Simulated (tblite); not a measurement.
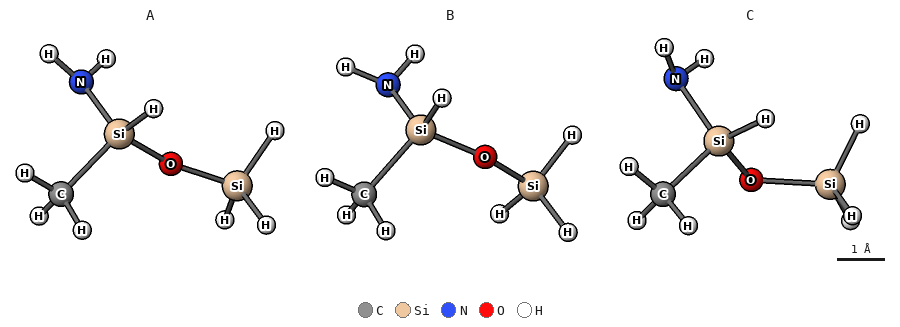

3 geometries from one relaxation of CH₉NOSi₂, in shuffled order. The picture is a ball-and-stick view, seen at a tilt.

Theory: GFN2-xTB geometry optimisation, gas phase in tblite. 

### Order the frames from highest to lowest energy.

C, A, B. They are steps 0, 31, 100, at +0.767 eV, +0.026 eV relative to the last. The atom that moves furthest after the best rigid fit is the O atom (1.42 Å). By element the largest moves are O 1.42 Å, H 1.11 Å, Si 0.47 Å, N 0.32 Å, C 0.04 Å. Among the contacts that change: Si–Si 2.860 → 3.185 Å, O–Si 1.711 → 1.613 Å, N–Si 1.785 → 1.724 Å, H–N 1.048 → 1.006 Å. Bond angles that change, for instance: Si–O–Si 113.5° → 159.4°, Si–N–H 106.4° → 118.5°, O–Si–H 112.8° → 102.0°. Among other motions, groups turn about O–Si by about 165°, O–Si by about 165°, C–Si by about 25°. After 100 geometry steps the energy has fallen by 0.767 eV.

Cost: the GFN2-xTB geometry optimisation behind this (14 atoms in its input) took 0.55 s of wall time on one thread of Arm Neoverse V1, with a peak memory of 0.18 GiB. The host was shared with other jobs.
